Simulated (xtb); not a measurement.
C2H4SZn: geometry relaxation (part 1 of 2)

The run: geometry relaxation of C2H4SZn. Method and program: GFN2-xTB, ddCOSMO solvent ch2cl2 (xtb 6.7.1).

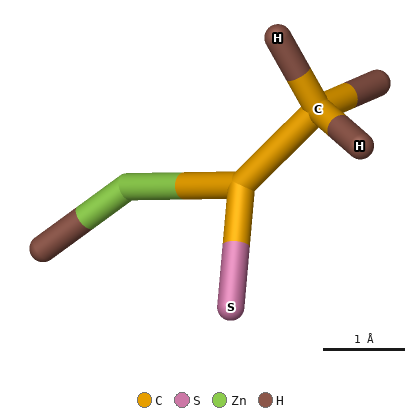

**Figure 1.** The structure as given in the input (stick view, seen at a tilt). Sticks mark near contacts.

**Input file (coord)**
```
$coord
      0.328971082679      2.350526391485     -0.460214451761  c
      0.341781536078     -0.409242869001      0.015386150107  c
      3.028378711293     -1.907232547444      0.316359050524  s
     -2.106392673445     -3.225235261147      0.683073633090  zn
     -0.646420505177      2.703502665126     -2.291137968567  h
     -0.704945323257      3.348658943525      0.977691384550  h
      2.223516008923      3.087716111606     -0.562308795370  h
     -2.516400881526     -5.959538572378      1.263786471188  h
$end
```

**File detailed.inp**
```
$scc
   guess=goedecker
$opt
   microcycle=5
   hessian=swart
$end
```

Launch command:
```bash
xtb coord --gfn 2 --opt lax --json --cma --cosmo ch2cl2 -I detailed.inp --parallel 1 > run.log
```

**Output**
```
* xtb version 6.7.1
   ID    Z sym.   atoms
    1    6 c      1, 2
    2   16 s      3
    3   30 zn     4
    4    1 h      5-8

           -------------------------------------------------
          |                Calculation Setup                |
           -------------------------------------------------

          program call               : xtb coord --gfn 2 --opt lax --json --cma --cosmo ch2cl2 -I detailed.inp --parallel 1
          coordinate file            : coord
          omp threads                :                     1

molecular fragmentation (1/2 indicates fragments):
11111112
# atoms in fragment 1/2:     7     1
 fragment masses (1/2) :      124.49        1.01
CMA distance (Bohr)    :   4.710
constraining FC (au)   :  0.0500

           -------------------------------------------------
          |                 G F N 2 - x T B                 |
           -------------------------------------------------

      * Hamiltonian:
        H0-scaling (s, p, d)           1.850000    2.230000    2.230000
        zeta-weighting                 0.500000
      * Dispersion:
        s8                             2.700000
        a1                             0.520000
        a2                             5.000000
        s9                             5.000000
      * Repulsion:
        kExp                           1.500000    1.000000
        rExp                           1.000000
      * Coulomb:
        alpha                          2.000000
        third order                    shell-resolved
        anisotropic                    true
        a3                             3.000000
        a5                             4.000000
        cn-shift                       1.200000
        cn-exp                         4.000000
        max-rad                        5.000000

      * Solvation model:               COSMO
        Solvent                        ch2cl2
        Parameter file                 internal GFN2-xTB/ALPB+COSMO
        Dielectric constant                8.9300E+00
        Reference state                gsolv [1 M gas/solution]
        Free energy shift                  0.0000E+00 Eh       0.0000E+00 kcal/mol
        Temperature                        2.9815E+02 K
        Density                            1.3300E+00 kg/L
        Solvent mass                       8.4930E+01 g/mol
        vdW Radii scaling                  1.0000E+00
        Surface tension                    1.0000E-05 Eh       1.5569E+01 dyn/cm
        Grid points                               230 per atom

          ...................................................
          :                      SETUP                      :
          :.................................................:
          :  # basis functions                  26          :
          :  # atomic orbitals                  25          :
          :  # shells                           13          :
          :  # electrons                        20          :
          :  max. iterations                   250          :
          :  Hamiltonian                  GFN2-xTB          :
          :  restarted?                      false          :
          :  GBSA solvation                   true          :
          :  PC potential                    false          :
          :  electronic temp.          300.0000000     K    :
          :  accuracy                    1.0000000          :
          :  -> integral cutoff          0.2500000E+02      :
          :  -> integral neglect         0.1000000E-07      :
          :  -> SCF convergence          0.1000000E-05 Eh   :
          :  -> wf. convergence          0.1000000E-03 e    :
          :  Broyden damping             0.4000000          :
          :  net charge                          0          :
          :  unpaired electrons                  0          :
          ...................................................

 iter      E             dE          RMSdq      gap      omega  full diag
   1    -10.0112248 -0.100112E+02  0.173E+01    2.58       0.0  T
   2    -10.0255566 -0.143317E-01  0.921E+00    1.05       1.0  T
   3     -9.9006276  0.124929E+00  0.836E+00    2.58       1.0  T
   4    -10.1847655 -0.284138E+00  0.164E+00    1.40       1.0  T
   5    -10.1856535 -0.887999E-03  0.127E+00    1.45       1.0  T
   6    -10.1894334 -0.377992E-02  0.311E-01    1.41       1.0  T
   7    -10.1897574 -0.323991E-03  0.119E-01    1.43       1.0  T
   8    -10.1896409  0.116521E-03  0.392E-02    1.43       1.0  T
   9    -10.1898080 -0.167057E-03  0.433E-02    1.43       1.0  T
  10    -10.1897311  0.768856E-04  0.135E-02    1.43       2.6  T
  11    -10.1897139  0.171585E-04  0.179E-03    1.43      19.7  T
  12    -10.1897101  0.383114E-05  0.392E-04    1.43      90.2  T
  13    -10.1897088  0.126133E-05  0.188E-04    1.43     188.0  T
  14    -10.1897097 -0.867353E-06  0.577E-05    1.43     612.4  T
  15    -10.1897094  0.267609E-06  0.159E-05    1.43    2222.5  T

   *** convergence criteria satisfied after 15 iterations ***

         #    Occupation            Energy/Eh            Energy/eV
      -------------------------------------------------------------
         1        2.0000           -0.7116028             -19.3637
       ...           ...                  ...                  ...
         4        2.0000           -0.5122333             -13.9386
         5        2.0000           -0.4990458             -13.5797
         6        2.0000           -0.4961634             -13.5013
         7        2.0000           -0.4669201             -12.7055
         8        2.0000           -0.4258725             -11.5886
         9        2.0000           -0.4147109             -11.2849
        10        2.0000           -0.3537172              -9.6251 (HOMO)
        11                         -0.3010594              -8.1922 (LUMO)
        12                         -0.2194882              -5.9726
        13                         -0.1326410              -3.6093
        14                         -0.1075118              -2.9255
        15                         -0.0115090              -0.3132
       ...                                ...                  ...
        25                          0.6675214              18.1642
      -------------------------------------------------------------
                  HL-Gap            0.0526577 Eh            1.4329 eV
             Fermi-level           -0.3273883 Eh           -8.9087 eV

 SCC (total)                   0 d,  0 h,  0 min,  0.050 sec
 SCC setup                      ...        0 min,  0.000 sec (  0.746%)
 Dispersion                     ...        0 min,  0.000 sec (  0.048%)
 classical contributions        ...        0 min,  0.000 sec (  0.010%)
 integral evaluation            ...        0 min,  0.000 sec (  0.810%)
 iterations                     ...        0 min,  0.045 sec ( 90.210%)
 molecular gradient             ...        0 min,  0.003 sec (  5.674%)
 printout                       ...        0 min,  0.001 sec (  2.481%)

         :::::::::::::::::::::::::::::::::::::::::::::::::::::
         ::                     SUMMARY                     ::
         :::::::::::::::::::::::::::::::::::::::::::::::::::::
         :: total energy             -10.086305869236 Eh    ::
         :: w/o Gsasa/hb/shift       -10.062954682211 Eh    ::
         :: gradient norm              0.029741726507 Eh/a0 ::
         :: HOMO-LUMO gap              1.432889406019 eV    ::
         ::.................................................::
         :: SCC energy               -10.189707748941 Eh    ::
         :: -> isotropic ES            0.045911058509 Eh    ::
         :: -> anisotropic ES         -0.000711266725 Eh    ::
         :: -> anisotropic XC          0.007475386863 Eh    ::
         :: -> dispersion             -0.004689127660 Eh    ::
         :: -> Gsolv                  -0.031013444744 Eh    ::
         ::    -> Gelec               -0.007662257719 Eh    ::
         ::    -> Gsasa               -0.023351187025 Eh    ::
         ::    -> Ghb                  0.000000000000 Eh    ::
         ::    -> Gshift               0.000000000000 Eh    ::
         :: repulsion energy           0.103401879705 Eh    ::
         :: add. restraining           0.000000000000 Eh    ::
         :: total charge              -0.000000000000 e     ::
         :::::::::::::::::::::::::::::::::::::::::::::::::::::

      -----------------------------------------------------------
     |                   =====================                   |
     |                        A N C O P T                        |
     |                   =====================                   |
     |               Approximate Normal Coordinate               |
     |                Rational Function Optimizer                |
      -----------------------------------------------------------

          ...................................................
          :                      SETUP                      :
          :.................................................:
          :   optimization level               lax          :
          :   max. optcycles                   200          :
          :   ANC micro-cycles                   5          :
          :   degrees of freedom                18          :
          :.................................................:
          :   RF solver                   davidson          :
          :   write xtbopt.log                true          :
          :   linear?                        false          :
          :   energy convergence         0.2000000E-04 Eh   :
          :   grad. convergence          0.2500000E-02 Eh/α :
          :   maximum RF displ.          1.0000000          :
          :   Hlow (freq-cutoff)         0.1000000E-01      :
          :   Hmax (freq-cutoff)         5.0000000          :
          :   S6 in model hess.         20.0000000          :
          ...................................................

generating ANC from exact Hessian ...
Using Swart-Hessian
 Shifting diagonal of input Hessian by    8.8634698269630177E-003
 Lowest  eigenvalues of input Hessian
    0.000000    0.000000    0.000000    0.000000    0.000000    0.000000
    0.010000    0.051897    0.095656    0.114866    0.234063    0.246408
    0.278428    0.431087    0.435351    0.464602    0.639663    0.698044
 Highest eigenvalues
    1.047679    1.129111    1.228677    1.362216    1.548914    1.686701

........................................................................
.............................. CYCLE    1 ..............................
........................................................................

 iter      E             dE          RMSdq      gap      omega  full diag
   1    -10.1897095 -0.101897E+02  0.138E-05    1.43       0.0  T
   2    -10.1897094  0.306588E-07  0.122E-05    1.43    2889.9  T
   3    -10.1897095 -0.129553E-07  0.454E-06    1.43    7784.8  T
     SCC iter.                  ...        0 min,  0.006 sec
     gradient                   ...        0 min,  0.003 sec
 * total energy  :   -10.0863059 Eh     change       -0.2557726E-07 Eh
   gradient norm :     0.0297415 Eh/α   predicted     0.0000000E+00 (-100.00%)
   displ. norm   :     0.0438681 α      lambda       -0.9088264E-03
   maximum displ.:     0.0247583 α      in ANC's #3, #14, #6, ...

........................................................................
.............................. CYCLE    2 ..............................
........................................................................

 iter      E             dE          RMSdq      gap      omega  full diag
   1    -10.1881818 -0.101882E+02  0.143E-01    1.43       0.0  T
   2    -10.1883894 -0.207584E-03  0.758E-02    1.43       1.0  T
   3    -10.1883511  0.383137E-04  0.266E-02    1.43       1.3  T
   4    -10.1884352 -0.841647E-04  0.129E-02    1.43       2.7  T
   5    -10.1884154  0.198059E-04  0.738E-03    1.43       4.8  T
   6    -10.1884115  0.397289E-05  0.133E-03    1.43      26.7  T
   7    -10.1884137 -0.218739E-05  0.748E-04    1.43      47.3  T
   8    -10.1884137 -0.787046E-07  0.167E-04    1.43     211.1  T
   9    -10.1884139 -0.122397E-06  0.648E-05    1.43     545.2  T
     SCC iter.                  ...        0 min,  0.024 sec
     gradient                   ...        0 min,  0.003 sec
 * total energy  :   -10.0869426 Eh     change       -0.6366565E-03 Eh
   gradient norm :     0.0119263 Eh/α   predicted    -0.4552891E-03 ( -28.49%)
   displ. norm   :     0.0358478 α      lambda       -0.2739404E-03
   maximum displ.:     0.0177995 α      in ANC's #1, #3, #6, ...

........................................................................
.............................. CYCLE    3 ..............................
........................................................................

 iter      E             dE          RMSdq      gap      omega  full diag
   1    -10.1871620 -0.101872E+02  0.184E-01    1.42       0.0  T
   2    -10.1873256 -0.163598E-03  0.102E-01    1.42       1.0  T
   3    -10.1873159  0.970277E-05  0.175E-02    1.42       2.0  T
   4    -10.1873757 -0.597937E-04  0.613E-03    1.42       5.8  T
   5    -10.1873519  0.237918E-04  0.139E-03    1.42      25.5  T
   6    -10.1873543 -0.242154E-05  0.700E-04    1.42      50.5  T
   7    -10.1873538  0.487223E-06  0.577E-04    1.42      61.3  T
   8    -10.1873541 -0.223551E-06  0.124E-04    1.42     285.1  T
     SCC iter.                  ...        0 min,  0.021 sec
     gradient                   ...        0 min,  0.003 sec
 * total energy  :   -10.0870873 Eh     change       -0.1447472E-03 Eh
   gradient norm :     0.0027947 Eh/α   predicted    -0.1371457E-03 (  -5.25%)
   displ. norm   :     0.0139189 α      lambda       -0.1662421E-04
   maximum displ.:     0.0113223 α      in ANC's #1, #9, #4, ...

........................................................................
.............................. CYCLE    4 ..............................
........................................................................

 iter      E             dE          RMSdq      gap      omega  full diag
   1    -10.1871615 -0.101872E+02  0.620E-02    1.42       0.0  T
   2    -10.1871866 -0.251247E-04  0.365E-02    1.42       1.0  T
   3    -10.1871908 -0.414845E-05  0.455E-03    1.42       7.8  T
   4    -10.1872003 -0.954384E-05  0.263E-03    1.42      13.4  T
   5    -10.1871953  0.505768E-05  0.674E-04    1.42      52.4  T
   6    -10.1871943  0.947748E-06  0.205E-04    1.42     172.8  T
   7    -10.1871947 -0.387419E-06  0.100E-04    1.42     352.7  T
     SCC iter.                  ...        0 min,  0.017 sec
     gradient                   ...        0 min,  0.003 sec
 * total energy  :   -10.0871017 Eh     change       -0.1435909E-04 Eh
   gradient norm :     0.0022937 Eh/α   predicted    -0.8315446E-05 ( -42.09%)
   displ. norm   :     0.0358815 α      lambda       -0.4081940E-04
   maximum displ.:     0.0242634 α      in ANC's #1, #4, #9, ...

   *** GEOMETRY OPTIMIZATION CONVERGED AFTER 4 ITERATIONS ***

------------------------------------------------------------------------
 total energy gain   :        -0.0007958 Eh       -0.4994 kcal/mol
 total RMSD          :         0.0276165 a0        0.0146 Å
 total power (kW/mol):        -0.5223355 (step)  -23.6840 (real)
------------------------------------------------------------------------
```

Run time: the xtb run behind this (8 atoms in its input) took 0.17 s (wall time) on one thread of Arm Neoverse V2. The host was shared with other jobs, which can slow a run.
